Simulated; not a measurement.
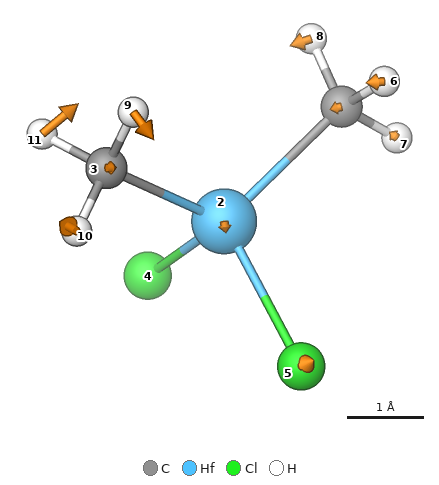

This is a relaxation of C₂H₆Cl₂Hf. The starting structure is drawn; orange arrows show the displacements, at their true length. The two geometries are superimposed by the best rigid fit.

Style: ball-and-stick. Shown at a tilt.

The start comes from GFN2-xTB.

Method: RKS PBE0-D4/def2-TZVP.

Input
```yaml
crystal:
  periodic: [false, false, false]
  atoms:
    - {symbol: C, position_ang: [-1.755040, 0.663570, 0.491870]}
    - {symbol: Hf, position_ang: [0.155250, 0.346090, -0.634040]}
    - {symbol: C, position_ang: [1.559450, -1.111310, 0.329130]}
    - {symbol: Cl, position_ang: [-0.330670, -0.356740, -2.813540]}
    - {symbol: Cl, position_ang: [1.231340, 2.403340, -0.940360]}
    - {symbol: H, position_ang: [-1.605020, 1.060040, 1.505010]}
    - {symbol: H, position_ang: [-2.392550, 1.390280, -0.034680]}
    - {symbol: H, position_ang: [-2.353320, -0.250450, 0.603570]}
    - {symbol: H, position_ang: [1.493160, -1.141610, 1.424320]}
    - {symbol: H, position_ang: [2.604300, -0.863980, 0.088710]}
    - {symbol: H, position_ang: [1.393100, -2.139230, -0.020010]}
basis:
  gaussian: {orbitals: def2-TZVP}
hamiltonian: {xc: pbe0, dispersion: d4}
relax: {f_tol: 0.005, max_steps: 150}
```

Launched with:
```bash
dft run in.yaml --threads 4 --pin off --events-out ev --progress --plain --max-ram 11315MiB
```

Q: What did the optimiser do to the structure, and how much energy did it gain?

A: After 20 accepted moves (23 points after the start) the energy has fallen by 2.97 kcal/mol. Largest force component: 0.24 eV/Å at the start, 0.0042 eV/Å at the end. The line search rejected the trial steps at points 6, 9, 17 of the run, counted from 0. The forces were under the threshold at step 18 (counted from 0), but the run went on from there. The atom that moves furthest after the best rigid fit is H11 (0.64 Å). Largest moves by element: H 0.64 Å, Cl 0.33 Å, C 0.17 Å, Hf 0.17 Å. Some distances before and after: C1–Hf2 2.240 → 2.190 Å. Bond angles that change, for instance: Cl4–Hf2–Cl5 103.7° → 117.8°, C1–Hf2–C3 114.2° → 103.6°, Hf2–C3–H9 114.1° → 110.8°. Among other motions, groups turn about Hf2–C3 by about 30°.

Run time: the PBE0-D4/def2-TZVP relaxation behind this (11 atoms in its input) needed 39 s of wall time on 4 threads of AMD EPYC 9R45. The host was shared, so the time is rough. The program was a development build.
